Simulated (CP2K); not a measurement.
# C4H8O+ (SMILES [CH2][CH+]OCC): a first try and a second

Wanted: energy and gradient of C4H8O+, IPEA1-xTB.

The calculation is run with CP2K 2026.2.

5 further runs of the same task are left out: 1 that didn't finish, 4 set aside as unsound or not needed.

### Step 1. The molecule

C4H8O+: 13 atoms, total charge +1, spin state doublet. SMILES: `[CH2][CH+]OCC`. The coordinates come from a GFN2-xTB relaxation. This is one conformer, not always the lowest.

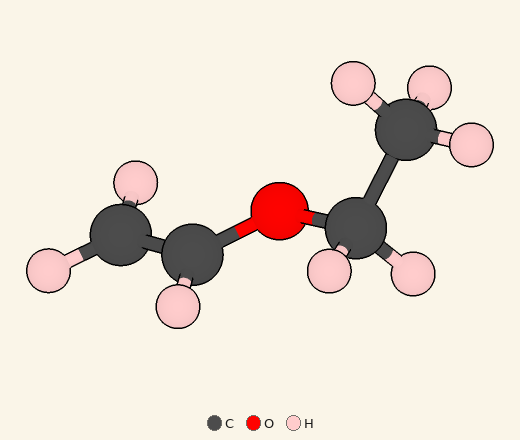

The structure, seen from a chosen angle (carbon dark grey, oxygen red, hydrogen pink).

### Step 2. The input as first written

job.inp reads:

```
&GLOBAL
  PROJECT_NAME job
  RUN_TYPE ENERGY_FORCE
  PRINT_LEVEL MEDIUM
&END GLOBAL

&FORCE_EVAL
  METHOD QS
  &DFT
    CHARGE 1
    MULTIPLICITY 2
    UKS T
    &QS
      METHOD XTB
      EPS_DEFAULT 1.0E-10
      &XTB
        GFN_TYPE TBLITE
        &TBLITE
          METHOD IPEA1
        &END TBLITE
        CHECK_ATOMIC_CHARGES F
      &END XTB
    &END QS
    &POISSON
      PERIODIC NONE
      POISSON_SOLVER ANALYTIC
    &END POISSON
    &SCF
      SCF_GUESS ATOMIC
      EPS_SCF 1.0E-06
      MAX_SCF 68
      ADDED_MOS 2
      &DIAGONALIZATION
        ALGORITHM STANDARD
      &END DIAGONALIZATION
      &MIXING
        METHOD DIRECT_P_MIXING
        ALPHA 0.4
      &END MIXING
      &SMEAR ON
        METHOD FERMI_DIRAC
        ELECTRONIC_TEMPERATURE [K] 300
      &END SMEAR
    &END SCF
    &PRINT
      &MOMENTS
        PERIODIC F
        REFERENCE COM
        MAX_MOMENT 1
      &END MOMENTS
      &MO ON
        ENERGIES T
        OCCUPATION_NUMBERS T
        NDIGITS 6
        &EACH
          QS_SCF 0
        &END EACH
        ADD_LAST NUMERIC
      &END MO
      &HIRSHFELD OFF
      &END HIRSHFELD
    &END PRINT
  &END DFT
  &SUBSYS
    &CELL
      ABC 20.1 21 19
      PERIODIC NONE
    &END CELL
    &COORD
      C      8.842680    12.365270    11.002420
      C      8.844420    11.133020    10.408680
      O      9.874100    10.744390     9.714190
      C      9.937480     9.500540     9.080830
      C     11.308580     8.875220     9.283610
      H      9.894800    13.021630    10.908540
      H      9.694800    13.021630    10.908540
      H      7.993930    10.457560    10.507080
      H      9.112650     8.841700     9.383740
      H      9.831450     9.698430     7.997580
      H     11.393140     7.978370     8.677650
      H     12.106070     9.561940     9.005430
      H     11.441470     8.620400    10.335360
    &END COORD
  &END SUBSYS
  &PRINT
    &FORCES ON
    &END FORCES
  &END PRINT
&END FORCE_EVAL
```

Started as:

```
$ OMP_NUM_THREADS=1 cp2k.psmp job.inp > job.out
```

The program printed:

```text
CP2K| version string:                                       CP2K version 2026.2
[...]
 GLOBAL| Method name                                                        CP2K
[...]
 GLOBAL| Run type                                                   ENERGY_FORCE
[...]
                             - Atoms:                                         13
[...]
                             - Spherical basis functions:                     41
[...]
 *** WARNING in particle_methods.F:720 :: The distance between the atoms 6 ***
 *** and 7 is only 0.200 angstrom and thus smaller than the threshold of   ***
 *** 0.500 angstrom                                                        ***
[...]
 Number of electrons:                                                         15
[...]
  *** SCF run converged in    17 steps ***
[...]
  Fermi energy:                                                -0.57645486073949
[...]
 TB_DIPOLE| Moment [Debye]         -0.42474678       1.87490559       0.70498099
 TB_DIPOLE| Derivative [a.u.]       0.00000000       0.00000000       0.00000000
[...]
 ENERGY| Total FORCE_EVAL ( QS ) energy [hartree]            -15.551844313472909
 FORCES| Atomic forces [hartree/bohr]
 FORCES|   Atom     x               y               z               |f|
 FORCES|      1 -1.36016304E-01 -5.79617651E-02  2.25420906E-02   1.49559844E-01
 FORCES|      2  3.46503437E-02 -2.84114854E-03 -5.54749790E-03   3.52064366E-02
 FORCES|      3 -7.42373550E-03 -7.27072724E-03  3.57539621E-03   1.09890300E-02
 FORCES|      4 -2.12792306E-03 -1.38973964E-03 -1.78481548E-02   1.80282019E-02
 FORCES|      5  2.96508929E-03  4.86208261E-03  1.18791531E-02   1.31736814E-02
 FORCES|      6  1.24331894E+01  3.09759606E-03 -7.72107889E-03   1.24331922E+01
 FORCES|      7 -1.23234883E+01  5.57010239E-02 -9.68135784E-03   1.23236180E+01
 FORCES|      8  1.19035828E-03  5.18118372E-03  1.78789360E-03   5.60875932E-03
 FORCES|      9  2.97524810E-03  2.73544586E-03  2.31961144E-03   4.65997453E-03
 FORCES|     10 -1.70665556E-03 -1.21902855E-04  3.29866041E-03   3.71600511E-03
 FORCES|     11 -3.00099817E-03 -1.95538488E-03 -2.39116694E-03   4.30664595E-03
 FORCES|     12 -8.99651961E-05  2.49323417E-03 -3.41414535E-03   4.22855753E-03
 FORCES|     13 -1.11655706E-03 -2.52989804E-03  1.20059638E-03   3.01471648E-03
[...]
```

Wall time 0.3 s (1 thread of Arm Neoverse V1, shared host).

### Step 3. Reading the log

The program ended normally, but the settings are unsound, so its numbers aren't properties of the molecule.

What is wrong: two atoms lie on top of or far too near each other. As the program read them, the closest atoms are 0.20 Å apart, against 1.08 Å in the sound input.

### Step 4. The mended input

mol.inp reads:

```
&GLOBAL
  PROJECT mol
  RUN_TYPE ENERGY_FORCE
  PRINT_LEVEL MEDIUM
&END

&FORCE_EVAL
  METHOD QUICKSTEP
  &DFT
    CHARGE 1
    MULTIPLICITY 2
    UKS T
    &QS
      METHOD XTB
      EPS_DEFAULT 1.0E-10
      &XTB
        GFN_TYPE TBLITE
        &TBLITE
          METHOD IPEA1
        &END
        CHECK_ATOMIC_CHARGES F
      &END
    &END
    &POISSON
      PERIODIC NONE
      POISSON_SOLVER ANALYTIC
    &END
    &SCF
      SCF_GUESS ATOMIC
      EPS_SCF 1.0E-06
      MAX_SCF 150
      ADDED_MOS 2
      &DIAGONALIZATION
        ALGORITHM STANDARD
      &END
      &MIXING
        METHOD DIRECT_P_MIXING
        ALPHA 0.4
      &END
      &SMEAR ON
        METHOD FERMI_DIRAC
        ELECTRONIC_TEMPERATURE [K] 300
      &END
    &END
    &PRINT
      &MOMENTS
        PERIODIC F
        REFERENCE COM
        MAX_MOMENT 1
      &END
      &MO ON
        ENERGIES T
        OCCUPATION_NUMBERS T
        NDIGITS 6
        &EACH
          QS_SCF 0
        &END
        ADD_LAST NUMERIC
      &END
      &HIRSHFELD OFF
      &END
    &END
  &END
  &SUBSYS
    &CELL
      ABC 20.1 21 19.6
      PERIODIC NONE
    &END
    &COORD
      C      8.842680    12.365270    11.015040
      C      8.844420    11.133020    10.421300
      O      9.874100    10.744390     9.726810
      C      9.937480     9.500540     9.093450
      C     11.308580     8.875220     9.296230
      H      7.996180    12.701940    11.589800
      H      9.694800    13.021630    10.921160
      H      7.993930    10.457560    10.519700
      H      9.112650     8.841700     9.396360
      H      9.831450     9.698430     8.010200
      H     11.393140     7.978370     8.690270
      H     12.106070     9.561940     9.018050
      H     11.441470     8.620400    10.347980
    &END
  &END
  &PRINT
    &FORCES ON
    &END
  &END
&END
```

Started as:

```
$ OMP_NUM_THREADS=1 cp2k.psmp -i mol.inp > mol.out 2>&1
```

The program printed:

```text
CP2K| version string:                                       CP2K version 2026.2
[...]
 GLOBAL| Method name                                                        CP2K
[...]
 GLOBAL| Run type                                                   ENERGY_FORCE
[...]
                             - Atoms:                                         13
[...]
                             - Spherical basis functions:                     41
[...]
 Number of electrons:                                                         15
[...]
  *** SCF run converged in    17 steps ***
[...]
  Fermi energy:                                                -0.59367891791224
[...]
 TB_DIPOLE| Moment [Debye]         -1.85792586       0.52176201       0.65663605
 TB_DIPOLE| Derivative [a.u.]       0.00000000       0.00000000       0.00000000
[...]
 ENERGY| Total FORCE_EVAL ( QS ) energy [hartree]            -18.388709296974451
 FORCES| Atomic forces [hartree/bohr]
 FORCES|   Atom     x               y               z               |f|
 FORCES|      1  3.41322177E-03  5.71361044E-03  9.76294188E-04   6.72670629E-03
 FORCES|      2  1.70046466E-02 -1.54132622E-02 -1.46937566E-02   2.72512962E-02
 FORCES|      3 -1.82869286E-02  5.12670306E-04  1.05444210E-02   2.11153831E-02
 FORCES|      4 -1.79557131E-03  2.09764209E-03 -8.08856607E-03   8.54687543E-03
 FORCES|      5  3.29511943E-03  4.91068099E-03  1.00960394E-02   1.17005390E-02
 FORCES|      6 -3.88042855E-04 -5.91490056E-04 -2.42310536E-04   7.47764762E-04
 FORCES|      7 -1.55320659E-04  1.97091922E-03  1.02110614E-03   2.22515277E-03
 FORCES|      8  6.02944459E-04 -6.61160596E-04 -6.02687051E-04   1.07884523E-03
 FORCES|      9  2.21838090E-03  2.27921399E-03  1.48347469E-03   3.50951954E-03
 FORCES|     10 -1.17296332E-03  1.15827457E-03  4.09384241E-03   4.41327414E-03
 FORCES|     11 -3.00886896E-03 -1.92926492E-03 -2.46271664E-03   4.34054476E-03
 FORCES|     12 -9.28735757E-05  2.21580201E-03 -3.27561690E-03   3.95576416E-03
 FORCES|     13 -1.63374393E-03 -2.26363580E-03  1.15047591E-03   3.01939747E-03
[...]
```

Run time: 0.3 s. Hardware: 1 thread of Arm Neoverse V1, shared host.

### Step 5. Outcome

Level: IPEA1-xTB.

| quantity | value |
| --- | --- |
| total energy | -18.38871 Eh |
| HOMO energy (highest over α and β) | -16.39 eV |
| LUMO energy (lowest over α and β) | -15.92 eV |
| largest force on an atom | 1.401 eV/Å |

The first attempt's energy was +77.195 eV off this one. The largest force is 1.40 eV/Å: the shape isn't a stationary point for this species at this level.
